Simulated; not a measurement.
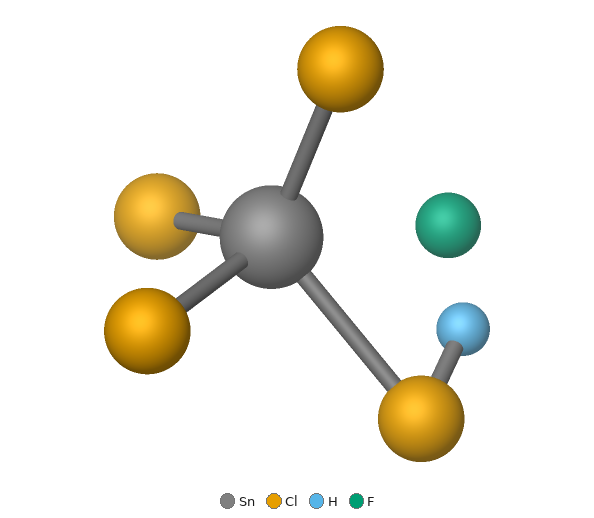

Geometry: start. Method: RKS PBE0-D4/def2-SVP, core potentials on Sn.

Q: Give the dipole moment at this level.

A: 1.23 D.

Time and hardware: the PBE0-D4/def2-SVP run behind this (7 atoms in its input) took 2.4 min on 8 threads of Intel Xeon at 2.5 GHz. The host was shared, so the time is rough. The program was a development build.
